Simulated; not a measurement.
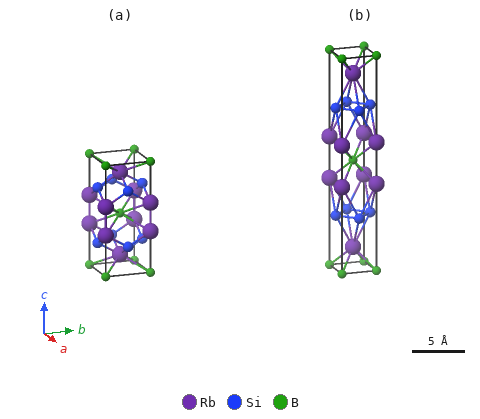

The structure of crystalline Rb2Si2B (built on the CaSi2Ni2 type) (coarse preliminary run) before (left) and after (right) a relaxation, at one scale.

A ball-and-stick model of the conventional cell (2 times the calculation's cell), seen slightly off an axis. Lengths and directions refer to the drawn axes.

Case: CaSi2Ni2 type (I4/mmm, No. 139).

Computed with DFT PBE, scalar-relativistic, plane waves, PAW. Settings: plane-wave cutoff 420 eV; k-point mesh 6 × 6 × 6; occupations gaussian; smearing width 0.1 eV; no spin polarisation; cell and atoms relaxed; force threshold 0.04 eV/Å; at most 70 steps.

What changed between the two?

Answer. The energy falls by 1538 meV per atom in 22 accepted moves (24 points after the start). Largest force component: 3.9 eV/Å at the start, 0.0064 eV/Å at the end. The pressure goes from 15.69 to −0.09 GPa. The SCF was repeated twice at an unchanged geometry on a basis and grid sized afresh for the cell, which shifted the energy by 108 meV per atom at most. The largest moves relative to the cell, 0.70 Å, are those of Rb atoms. Si and B stay in place. The volume changes by +15.0 %, with a = b 4.591 → 3.536 Å (−23.0 %), c 11.136 → 21.586 Å (+93.8 %). Some distances before and after: Rb–Rb 2.871 → 4.166 Å, Rb–Si 2.662 → 3.756 Å, Rb–Rb 4.591 → 3.536 Å, Si–Si 3.246 → 2.500 Å. Near contacts open, among them: Rb–Rb (2.87 → 4.17 Å). Among the angles between lasting bonds that change: Rb–Si–Rb 119.1° → 56.2°, Rb–Si–Rb 104.9° → 141.1°. The space group stays I4/mmm (No. 139).

The PBE cell relaxation behind this (5 atoms in its input) needed 2.7 min on one thread of Arm Neoverse V1, with a peak memory of 0.71 GiB. The command was `dft run input.yaml --threads 1 --pin off --max-ram 2560MiB --backend cpu --events-out ev --progress --plain --runs-dir out`. The host was shared, and the program was a development build.
